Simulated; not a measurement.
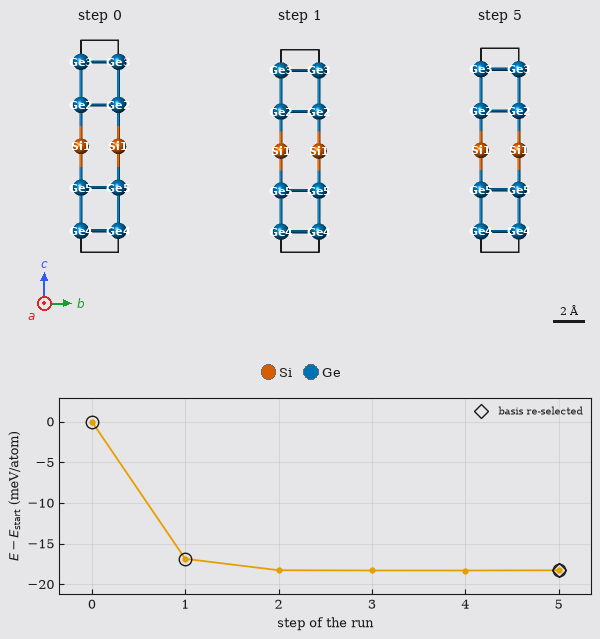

Frames of a relaxation of crystalline SiGe₄ (a generated structure, set up in P6/mmm), marked on the history of the run. A ball-and-stick model of the cell of the calculation, seen along the a axis.

Level of theory: DFT PBE, scalar-relativistic, plane waves, PAW.

Input file:
```yaml
crystal:
  lattice:
    - [2.8059938433, 0.0, 0.0]
    - [-1.4029969217, 2.4300619512, 0.0]
    - [0.0, 0.0, 13.7571806314]
  atoms:
    - { symbol: Si, position: [0.0, 0.0, 0.5] }
    - { symbol: Ge, position: [0.0, 0.0, 0.6953918146] }
    - { symbol: Ge, position: [0.0, 0.0, 0.8985882056] }
    - { symbol: Ge, position: [0.0, 0.0, 0.1014117944] }
    - { symbol: Ge, position: [0.0, 0.0, 0.3046081854] }
basis:
  ecutwfc: 420
kpoints:
  mp_grid: { grid: [18, 18, 4] }
hamiltonian:
  xc: pbe
scf:
  occupations: { method: gaussian, width: 0.1 }
output:
  forces: true
  stress: true
  eigenvalues: true
relax:
  adjacent_minimum: "off"
  f_tol: 0.01
  max_steps: 80
  cell: { stress_tol: 0.05 }
```

Run as
```bash
dft run input.yaml --threads 1 --pin off --max-ram 2560MiB --backend cpu --events-out ev --progress --plain --runs-dir out
```

Q: Describe the path.

A: Over 4 accepted moves (5 points after the start) the energy falls by 18.3 meV per atom. The largest force component goes from 0.13 to 0.00081 eV/Å. Pressure: −0.60 GPa at the start and 0.00 GPa at the end. At 1 point the geometry stayed and the basis and grid were re-selected for the new cell (energy shift of less than 0.05 meV per atom at most each time). The largest moves relative to the cell, 0.025 Å, are those of Ge2 and Ge5. Ge2 goes along −c. Si stays in place. Cell: a = b 2.806 → 2.840 Å (+1.2 %), c 13.757 → 13.237 Å (−3.8 %). Volume −1.4 %. Among the contacts that change: Si1–Ge2 2.688 → 2.561 Å, Ge2–Ge3 2.795 → 2.703 Å, Ge3–Ge4 2.790 → 2.709 Å, Ge2–Ge2 2.806 → 2.840 Å. The space group stays P6/mmm (No. 191). The run took 2.2 min on 1 thread of Intel(R) Xeon(R) Processor @ 2.70GHz, on a shared host, peak memory 0.63 GiB. Energy changes below include the shifts from bases selected anew. From step 0 to 1: volume −1.6 %, energy −16.9 meV per atom. From step 1 to 5: Ge atoms move most (0.02 Å), volume +0.2 %, energy −1.4 meV per atom.

| step | E − E(0), meV/atom | largest force component, eV/Å | pressure, GPa | volume, Å³/atom | note |
| --- | --- | --- | --- | --- | --- |
| 0 | 0.00 | 0.1254 | -0.60 | 18.761 |  |
| 1 | -16.87 | 0.1029 | 0.14 | 18.455 |  |
| 2 | -18.28 | 0.0139 | -0.11 | 18.525 |  |
| 3 | -18.31 | 0.0010 | 0.10 | 18.468 |  |
| 4 | -18.31 | 0.0009 | -0.01 | 18.496 |  |
| 5 | -18.29 | 0.0008 | 0.00 | 18.496 | same geometry, new basis |
